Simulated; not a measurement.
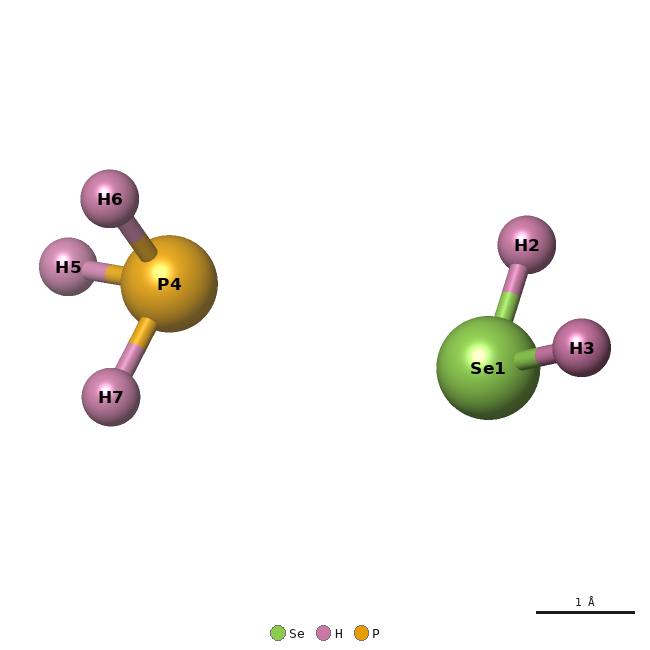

(Drawn from a calculation with the program.)

Atoms carry their numbers in the input. Geometry: a pair of rigid molecules at a changed separation.

Give the bond lengths.

```csv
bond,length (Å),order
Se1–H2,1.465,single
Se1–H3,1.469,single
P4–H5,1.420,single
P4–H6,1.418,single
P4–H7,1.418,single
```

The PBE-D4/def2-TZVPPD run behind this (7 atoms in its input) took 2 s of wall time on 2 threads (processor not recorded). The program was a development build.
